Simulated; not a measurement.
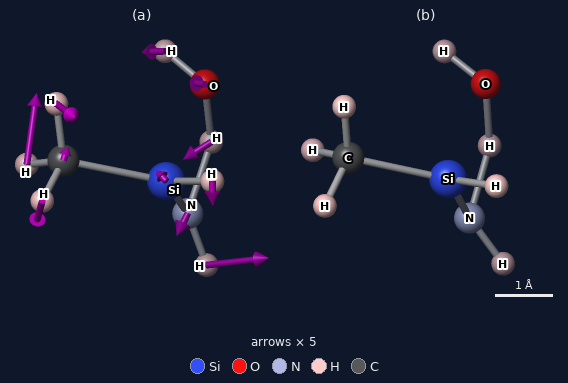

The structure of CH7NOSi before (left) and after (right) a constrained relaxation, at one scale. The purple arrows give the displacements, 5 times their true length.

Style: ball-and-stick. Shown from a free direction.

The reaction that was planned forms O2–H4 and breaks Si1–O2, N3–H4 (atoms numbered from 1 in input order).

All numbers below come from an electronic-structure code, RKS PBE0-D4/def2-SVP.

The input:
```yaml
crystal:
  periodic: [false, false, false]
  atoms:
    - {symbol: Si, position_ang: [0.291700, 0.489000, 0.410700]}
    - {symbol: O, position_ang: [0.188800, 0.828100, -1.625900]}
    - {symbol: N, position_ang: [1.700200, -0.206400, -0.135900]}
    - {symbol: H, position_ang: [1.297000, 0.259900, -1.329400]}
    - {symbol: H, position_ang: [0.072100, 1.830200, 0.944400]}
    - {symbol: C, position_ang: [-1.204400, -0.610000, 0.810600]}
    - {symbol: H, position_ang: [-0.392800, 0.226800, -2.089700]}
    - {symbol: H, position_ang: [2.593100, -0.294700, 0.319900]}
    - {symbol: H, position_ang: [-1.035900, -1.638500, 0.495400]}
    - {symbol: H, position_ang: [-1.400700, -0.626300, 1.880500]}
    - {symbol: H, position_ang: [-2.109000, -0.258200, 0.319400]}
basis:
  gaussian: {orbitals: def2-SVP}
hamiltonian: {xc: pbe0, dispersion: d4}
relax: {f_tol: 0.08, max_steps: 120, escape_saddle: false, constraints: [{distance: [1, 3]}, {distance: [0, 1]}, {distance: [2, 3]}]}
```

**What changed between the two?**

The optimiser took 6 steps. The largest moves after the best rigid fit, 0.26 Å, are those of H8 and H9. By element the largest moves are H 0.26 Å, O 0.10 Å, N 0.09 Å, Si 0.06 Å, C 0.05 Å. Among the contacts that change: Si1–C6 1.899 → 1.858 Å, Si1–H5 1.460 → 1.494 Å, C6–H10 1.088 → 1.104 Å, O2–H7 0.957 → 0.967 Å. Bond angles that change, for instance: H4–N3–H8 134.4° → 124.7°, O2–H4–N3 128.3° → 134.6°, N3–Si1–H5 129.2° → 124.2°. The run took about 29 core-seconds on a shared host.
